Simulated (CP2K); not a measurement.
**C2F4 (tetrafluoroethylene): GFN1-xTB**

What is the vertical singlet–triplet gap of C2F4 (tetrafluoroethylene) at GFN1-xTB? 

The calculation is run with CP2K 2026.2.

1 further run of the same task is left out (set aside as unsound or not needed).

## (1) Starting point

The species is C2F4 (6 atoms), meant as a singlet with charge 0. As SMILES, `FC(F)=C(F)F`. The shape is that of a PBE0-D4/def2-TZVP optimisation.

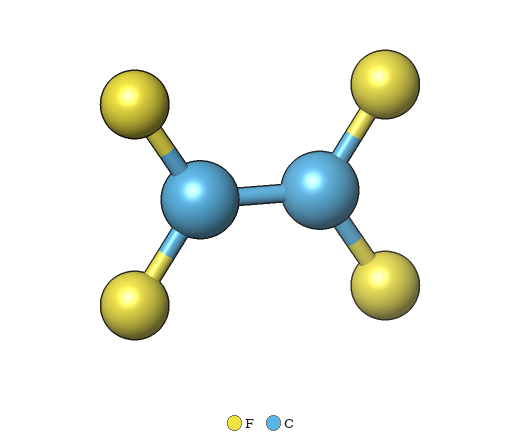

The structure, seen from a chosen angle (fluorine yellow, carbon blue).

## (2) The energy at GFN1-xTB

File job.inp:

```
&FORCE_EVAL
 METHOD QS
 &DFT
  &QS
   METHOD XTB
   EPS_DEFAULT 1.0E-10
   &XTB
    GFN_TYPE 1
    CHECK_ATOMIC_CHARGES F
   &END XTB
  &END QS
  # cluster boundary conditions
  &POISSON
   PERIODIC NONE
   POISSON_SOLVER ANALYTIC
  &END POISSON
  &SCF
   SCF_GUESS ATOMIC
   EPS_SCF 1.0E-06
   MAX_SCF 30
   &OT
    MINIMIZER DIIS
    PRECONDITIONER FULL_ALL
   &END OT
   &OUTER_SCF
    EPS_SCF 1.0E-06
    MAX_SCF 5
   &END OUTER_SCF
  &END SCF
  # extra output
  &PRINT
   &MOMENTS
    PERIODIC F
    REFERENCE COM
    MAX_MOMENT 1
   &END MOMENTS
   &MO_CUBES
    NLUMO 1
    NHOMO -1
    WRITE_CUBE F
   &END MO_CUBES
   &HIRSHFELD OFF
   &END HIRSHFELD
  &END PRINT
 &END DFT
 # atoms, cell and kinds
 &SUBSYS
  # box in angstrom
  &CELL
   ABC 14.3 15 13.7
   PERIODIC NONE
  &END CELL
  &COORD
   UNIT bohr
   F      2.2094678    -2.1438943    -1.3379261
   C      0.3826695    -1.2098027     0.0485660
   F     -0.6377826    -2.8735175     1.5728191
   C     -0.3560244     1.1693625    -0.0776677
   F      0.6642387     2.8332664    -1.6017319
   F     -2.1830116     2.1034541     1.3088243
  &END COORD
  &TOPOLOGY
   &CENTER_COORDINATES
   &END CENTER_COORDINATES
  &END TOPOLOGY
 &END SUBSYS
&END FORCE_EVAL
&GLOBAL
 PROJECT_NAME job
 RUN_TYPE ENERGY
 PRINT_LEVEL MEDIUM
&END GLOBAL
```

Run with:

```console
$ OMP_NUM_THREADS=1 cp2k.psmp -i job.inp > job.out 2>&1
```

The program printed (excerpt; [...] marks lines left out):

```text
CP2K| version string:                                       CP2K version 2026.2
[...]
 GLOBAL| Method name                                                        CP2K
[...]
 GLOBAL| Run type                                                         ENERGY
[...]
                             - Atoms:                                          6
[...]
                             - Spherical basis functions:                     24
[...]
 Number of electrons:                                                         36
[...]
     1 OT DIIS     0.15E+00    0.0     0.11262379       -24.5390295265 -2.45E+01
[...]
    11 OT DIIS     0.15E+00    0.0     0.00000051       -24.7436903738 -1.96E-11
  *** SCF run converged in    11 steps ***
[...]
 TB_DIPOLE| Moment [Debye]          0.00041094      -0.00017771      -0.00027099
 TB_DIPOLE| Derivative [a.u.]       0.00000000       0.00000000       0.00000000
[...]
 ENERGY| Total FORCE_EVAL ( QS ) energy [hartree]            -24.743690373798199
[...]
```

It took 0.44 s on 1 thread of Arm Neoverse V1, shared host.

## (3) The triplet

File mol.inp:

```
&FORCE_EVAL
    METHOD QS
    &DFT
        CHARGE 0
        MULTIPLICITY 3
        UKS T
        &QS
            METHOD XTB
            EPS_DEFAULT 1.0E-10
            &XTB
                GFN_TYPE 1
                CHECK_ATOMIC_CHARGES F
            &END
        &END
        &POISSON
            PERIODIC NONE
            POISSON_SOLVER ANALYTIC
        &END
        &SCF
            SCF_GUESS ATOMIC
            EPS_SCF 1.0E-06
            MAX_SCF 30
            &OT ON
                MINIMIZER DIIS
                PRECONDITIONER FULL_ALL
            &END
            &OUTER_SCF
                EPS_SCF 1.0E-06
                MAX_SCF 5
            &END
        &END
        &PRINT
            &MOMENTS
                PERIODIC F
                REFERENCE COM
                MAX_MOMENT 1
            &END
            &MO_CUBES
                NLUMO 1
                NHOMO -1
                WRITE_CUBE F
            &END
            &HIRSHFELD OFF
            &END
        &END
    &END
    &SUBSYS
        &CELL
            ABC [angstrom] 14.3 15 13.7
            PERIODIC NONE
        &END
        &COORD
            UNIT bohr
            F      2.2094678    -2.1438943    -1.3379261
            C      0.3826695    -1.2098027     0.0485660
            F     -0.6377826    -2.8735175     1.5728191
            C     -0.3560244     1.1693625    -0.0776677
            F      0.6642387     2.8332664    -1.6017319
            F     -2.1830116     2.1034541     1.3088243
        &END
        &TOPOLOGY
            &CENTER_COORDINATES
            &END
        &END
    &END
&END

&GLOBAL
    PROJECT mol
    RUN_TYPE ENERGY
    PRINT_LEVEL MEDIUM
&END
```

Run with:

```console
$ OMP_NUM_THREADS=1 cp2k.psmp -i mol.inp > mol.out 2>&1
```

The program printed (excerpt; [...] marks lines left out):

```text
CP2K| version string:                                       CP2K version 2026.2
[...]
 GLOBAL| Method name                                                        CP2K
[...]
 GLOBAL| Run type                                                         ENERGY
[...]
                             - Atoms:                                          6
[...]
                             - Spherical basis functions:                     24
[...]
 Number of electrons:                                                         19
[...]
     1 OT DIIS     0.15E+00    0.0     0.05992668       -24.3502161541 -2.44E+01
[...]
    11 OT DIIS     0.15E+00    0.0     0.00000036       -24.5475396337 -2.80E-09
  *** SCF run converged in    11 steps ***
[...]
 TB_DIPOLE| Moment [Debye]          0.00037348      -0.00013771      -0.00025530
 TB_DIPOLE| Derivative [a.u.]       0.00000000       0.00000000       0.00000000
[...]
 ENERGY| Total FORCE_EVAL ( QS ) energy [hartree]            -24.547539633734125
[...]
```

It took 0.54 s on 1 thread of Arm Neoverse V1, shared host.

## (4) Results

Level: GFN1-xTB.

| quantity | value |
| --- | --- |
| singlet: total energy | -24.74369 Eh |
| singlet: dipole moment (from atomic charges alone) | 0.00 D |
| singlet: HOMO energy | -12.69 eV |
| singlet: dispersion energy | -3.13 kJ/mol |
| triplet: total energy | -24.54754 Eh |
| triplet: dipole moment (from atomic charges alone) | 0.00 D |
| triplet: HOMO energy (highest over α and β) | -7.12 eV |
| triplet: dispersion energy | -3.13 kJ/mol |
| vertical energy of the triplet above the singlet | 5.338 eV |

In words: The method runs without spin polarisation, so open shells lack the exchange term that lowers high spin: such gaps come out too high and can have the wrong sign. At this shape the triplet lies 5.34 eV (515 kJ/mol) above the singlet.
